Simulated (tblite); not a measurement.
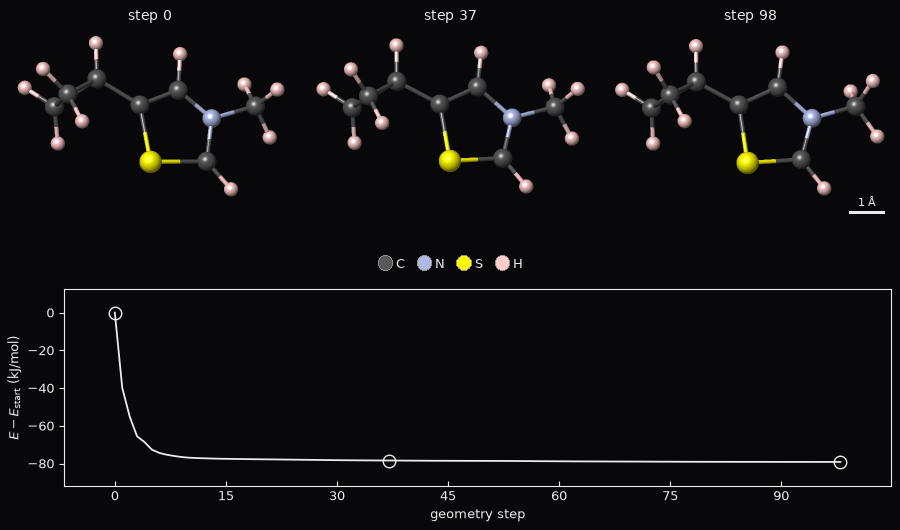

Frames of a relaxation of C$_{7}$H$_{10}$NS (charge +1), marked on the history of the run. Style: ball-and-stick. Shown at a tilt.

Level of theory: GFN2-xTB geometry optimisation, gas phase in tblite. 

Q: What happens along the run?

A: The atom that moves furthest after the best rigid fit is an H atom (0.48 Å). Largest moves by element: H 0.48 Å, S 0.22 Å, C 0.19 Å, N 0.05 Å. Among the contacts that change: C–S 1.799 → 1.690 Å, C–N 1.289 → 1.361 Å, C–N 1.495 → 1.441 Å, C–C 1.535 → 1.483 Å. Bond angles that change, for instance: N–C–S 104.6° → 113.2°, C–C–H 111.1° → 118.9°, C–C–C 111.9° → 119.6°. Among other motions, torsion angles change about C–N by about 20°. Over 98 geometry steps the energy falls by 79.2 kJ/mol. The run took 0.55 s on 1 thread of Arm Neoverse V2, with other jobs on the host. From step 0 to 37: an H atom moves most (0.24 Å), energy −78.4 kJ/mol. From step 37 to 98: an H atom moves most (0.34 Å), energy −0.76 kJ/mol.

```csv
step,"E − E(0), kJ/mol"
0,0.00
1,-39.81
2,-55.00
3,-65.58
4,-68.59
5,-72.64
6,-74.37
7,-75.34
8,-76.00
9,-76.56
10,-76.91
15,-77.52
19,-77.73
24,-77.95
29,-78.18
33,-78.32
38,-78.44
42,-78.52
47,-78.59
52,-78.64
56,-78.73
61,-78.84
66,-78.92
70,-78.97
75,-79.05
79,-79.09
84,-79.12
89,-79.14
93,-79.16
98,-79.17
```
